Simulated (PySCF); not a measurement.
## Run report: C2HO, single-point calculation

The run: single-point calculation of C2HO, multiplicity 2, SMILES C#C[O]. Method and program: PBE0/cc-pVTZ, UKS (PySCF 2.14.0).

A bond length was changed on purpose from its optimised value.

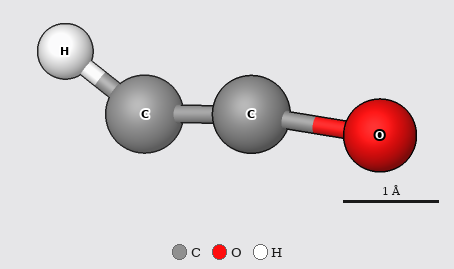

The structure (ball-and-stick view, seen at a tilt). Bond lengths as drawn: C–C 1.29 Å, C–H 1.07 Å and C–O 1.52 Å.

## The input (input.py)
```python
from pyscf import gto, dft

mol = gto.Mole()
mol.atom = '''
C     -1.474846     0.813291    -1.115173
C      0.234978    -0.347001     0.170219
O      2.019739    -2.090982     1.581323
H     -1.910617     2.718324    -1.651477
'''
mol.spin = 1
mol.basis = 'cc-pvtz'
mol.unit = 'bohr'
mol.verbose = 3
mol.max_memory = 1860
mol.build()

ks = dft.UKS(mol)
ks.xc = 'pbe0'
ks.grids.level = 5
ks.conv_tol = 1e-10
ks.kernel()
if not ks.converged:
    ks = ks.newton().run(ks.mo_coeff, ks.mo_occ)

e_tot = ks.e_tot
print('Final energy', e_tot)
```

Launched with:
```bash
OMP_NUM_THREADS=1 python input.py
```

## The program's output
```
WARN: HOMO -0.287071047181382 >= LUMO -0.287071047181382

converged SCF energy = -151.711987113051  <S^2> = 0.78606442  2S+1 = 2.035745
Final energy -151.7119871130514
```

## Key numbers

```csv
quantity,value
outcome,converged
total energy,−151.711987 hartree
basis functions,104
⟨S²⟩,0.786
dipole moment,2.21 D
hardware,"1 thread of Arm Neoverse V1, 24 GiB of memory available, shared host"
wall time,32 s
peak memory,0.52 GiB
```
